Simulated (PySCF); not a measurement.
**GdH₂: structure of the quintet**

Where does quintet GdH₂ go from a side-on start, is the end point a minimum, and what are its modes, charges and moments?

The runs use PySCF 2.14.0; PBE0, basis Gd def2-TZVP with ECP28, H def2-TZVP, scalar-relativistic core potentials, no spin–orbit coupling, density fitting.

## 1. The system as given

3 atoms, charge 0, spin multiplicity 5.

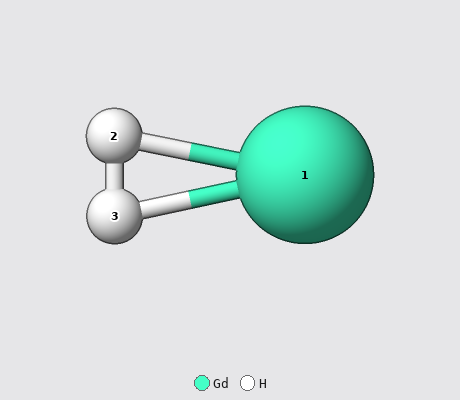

As it starts; gadolinium teal, hydrogen white; atoms are numbered from 1 in the order of the file.

Z-matrix (Å, degrees; charge 0 multiplicity 5):
```
Gd
H  1 2.0502
H  1 2.0502 2 23.64
```

## 2. Relaxation: side-on start, quintet

The steps below are one call of a driver around PySCF. For each, scf.py gives the equivalent set-up of the SCF; relaxations use the driver's own optimiser. Before each start the driver seeks the lowest SCF state from one or more starting densities and follows internal instabilities, so scf.py alone need not reach the same state.

The program finds C2v symmetry in the start, which this walk keeps.

Contents of scf.py:

```python
from pyscf import gto, scf, dft
mol = gto.M(atom='''
Gd     0.000000     0.000000    -0.025290
H      0.420000    -0.000000     1.981429
H     -0.420000     0.000000     1.981429''',
    basis={'Gd': 'def2-TZVP', 'H': 'def2-TZVP'},
    ecp={'Gd': 'def2-TZVP'},
    charge=0, spin=4)
mf = dft.UKS(mol, xc='PBE0')
mf.grids.atom_grid = (50, 194)
aux = {'Gd': 'def2-universal-JKFIT', 'H': 'def2-universal-JKFIT'}
mf = mf.density_fit(auxbasis=aux)
mf.kernel()
```

The optimiser's trace:

| step | energy (Eh) | change (kJ/mol) | largest symmetric gradient (Eh/bohr) |
| --- | --- | --- | --- |
| 0 | -766.723137 | 0.00 | 0.02333 |
| 1 | -766.724313 | -3.09 | 0.01821 |
| 2 | -766.726217 | -8.09 | 0.00553 |
| 3 | -766.726548 | -8.96 | 0.00386 |
| 4 | -766.726661 | -9.25 | 0.00119 |
| 5 | -766.726666 | -9.27 | 0.00014 |
| 6 | -766.726666 | -9.27 | 0.00003 |

The walk needed 14 s of wall time on 4 threads, shared host.

Geometry (Å) and forces (eV/Å) at some steps:

```
step 0
Gd   0.000   0.000  -0.025   0.000   0.000  -1.199
H    0.420   0.000   1.981   0.379   0.000   0.600
H   -0.420   0.000   1.981  -0.379   0.000   0.600
step 1
Gd   0.000   0.000  -0.043   0.000   0.000  -0.936
H    0.426   0.000   1.990   0.147   0.000   0.468
H   -0.426   0.000   1.990  -0.147   0.000   0.468
step 3
Gd   0.000   0.000  -0.128   0.000   0.000  -0.095
H    0.429   0.000   2.033  -0.199   0.000   0.048
H   -0.429   0.000   2.033   0.199   0.000   0.048
step 6
Gd   0.000   0.000  -0.147   0.000   0.000   0.002
H    0.420   0.000   2.042  -0.002   0.000  -0.001
H   -0.420   0.000   2.042   0.002   0.000  -0.001
```

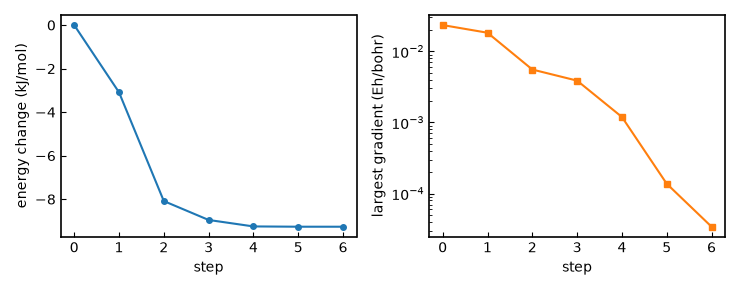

How energy and gradient fall.

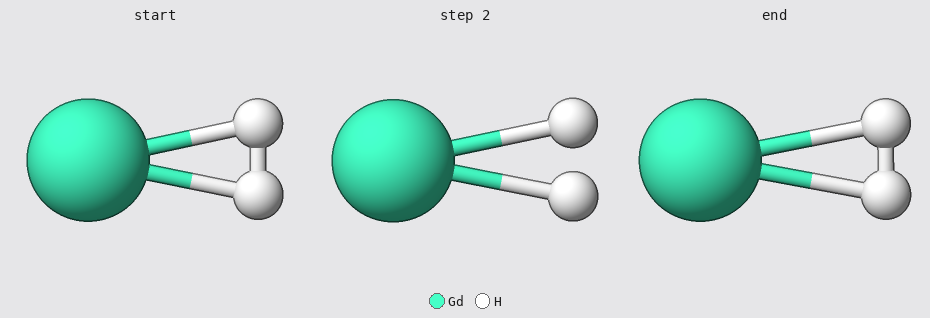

Start and end of the relaxation, with a step between.

End point (C2v, 6 steps, 9.3 kJ/mol gained): Gd–H 2.230 Å (×2), H–H 0.840 Å; Gd–H–H 79.1° (×2), H–Gd–H 21.7°.

## 3. Hessian and properties

On the finer grid the gradient is checked again; gradients at displacements of ±0.01 bohr then give force constants and infrared intensities.

Edit scf.py of step 2 so:

```diff
@@ -3,3 +3,3 @@
-Gd     0.000000     0.000000    -0.025290
-H      0.420000    -0.000000     1.981429
-H     -0.420000     0.000000     1.981429''',
+Gd    -0.000000     0.000000    -0.027598
+H      0.419771    -0.000000     2.162303
+H     -0.419771     0.000000     2.162303''',
@@ -10 +10 @@
-mf.grids.atom_grid = (50, 194)
+mf.grids.atom_grid = (75, 302)
```

This SCF starts from the last density.

SCF at the final geometry:

```text
init E= -766.726101099281
[... the frontier-level lines of each cycle are left out ...]
cycle= 1 E= -766.726101093766  delta_E= 5.51e-09  |g|= 0.000209  |ddm|= 0.000155
cycle= 2 E= -766.726100720467  delta_E= 3.73e-07  |g|= 0.0017  |ddm|= 0.00122
cycle= 3 E= -766.72610109959  delta_E= -3.79e-07  |g|= 2.51e-06  |ddm|= 0.00108
cycle= 4 E= -766.726101099619  delta_E= -2.86e-11  |g|= 2.95e-06  |ddm|= 1.29e-05
Extra cycle  E= -766.7261010996  delta_E= 1.9e-11  |g|= 1.93e-05  |ddm|= 2.08e-05
converged SCF energy = -766.7261010996  <S^2> = 9.027028  2S+1 = 6.0916428
```

The whole step took 25 s.

Geometry: C2v; Gd–H 2.230 Å (×2), H–H 0.840 Å; Gd–H–H 79.1° (×2), H–Gd–H 21.7°.

Harmonic modes (main isotopes):

| symmetry | ω (cm⁻¹) | IR (km/mol) | μ (u) |
| --- | --- | --- | --- |
| a1 | 742 | 0.0 | 1.02 |
| b2 | 1112 | 67.0 | 1.01 |
| a1 | 2883 | 262 | 1.01 |

No imaginary mode, so this is a minimum.

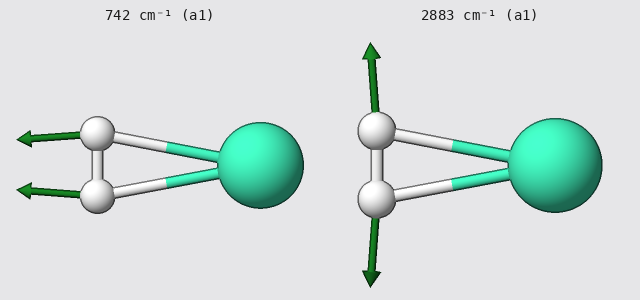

Displacements of 2 of the modes, as arrows (one member where a mode is degenerate).

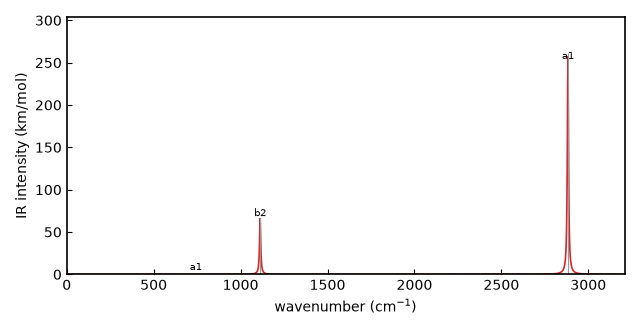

The harmonic infrared spectrum (widths in cm⁻¹). Lines are broadened to a width of 8 cm⁻¹ (Lorentzian).

Constants and moments:

- Dipole moment: 1.98 D
- Highest occupied level: -2.36 eV
- Lowest empty level: -1.36 eV
- Rotational constants: 47.46, 1.766, 1.703 cm⁻¹
- Zero-point energy: 28.3 kJ/mol
- Principal polarisabilities: 148.0, 161.8, 181.1 bohr³
- Principal traceless quadrupole moments about the centre of mass: -5.13, 2.35, 2.78 D Å
- Entropy at 298.15 K and 1 bar (electronic part: spin only): 244.2 J/(mol K)
- Heat capacity Cp at 298.15 K: 37.5 J/(mol K)
- Enthalpy at 298.15 K above 0 K: 10.23 kJ/mol
- Rotational symmetry number: 2
- Spin squared ⟨S²⟩: 9.027

Charges (e) and bond orders:

```csv
atom,Mulliken,Löwdin,polar tensor,spin (Mulliken),Mayer order to Gd1
Gd1,0.10,-0.03,0.16,4.28,–
"H2,3",-0.05,0.02,-0.08,-0.14,0.36
```

Outer orbital energies (eV). α occupied: -11.38, -10.23, -10.23, -10.03, -10.02, -10.00, -9.94, -9.90; empty: -1.36, -0.25, 0.28, 0.28. β occupied: -50.14, -24.98, -24.94, -24.93, -11.95, -5.43, -2.98, -2.36; empty: -0.52, -0.50, -0.41, -0.07.

Mulliken populations on Gd1 (outside its core potential): s 5.03, p 12.18, d 11.66, f 7.02.

## 4. Results

| quantity | value |
| --- | --- |
| minimum | broken-symmetry (Ms = 2), C2v |
| geometry | Gd–H 2.230 Å (×2), H–H 0.840 Å; Gd–H–H 79.1° (×2), H–Gd–H 21.7° |
| wavenumbers (cm⁻¹) | 742 (a1), 1112 (b2), 2883 (a1) |
| dipole moment | 1.98 D |
| highest occupied, lowest empty level (either spin) | -2.36, -1.36 eV |
| polar-tensor charge of Gd1 | +0.16 e |
| zero-point energy | 28.3 kJ/mol |
| entropy at 298.15 K | 244.2 J/(mol K) |
| ⟨S²⟩ | 9.027 |

What this shows: The side-on start keeps its C2v symmetry and ends in a minimum. The determinant is spin-contaminated (⟨S²⟩ = 9.03 against 6.00), so it is no pure spin state. The strongest infrared band lies at 2883 cm⁻¹ (a1). Other starts or spin states, not run here, may lie lower. The determinant is spin-contaminated (⟨S²⟩ = 9.03, pure value 6.00). Open d and f shells are described by one determinant, and the ground state may have another occupation or spin. With an element this heavy the missing spin–orbit coupling can shift these numbers.

The search up to here took 66 s.
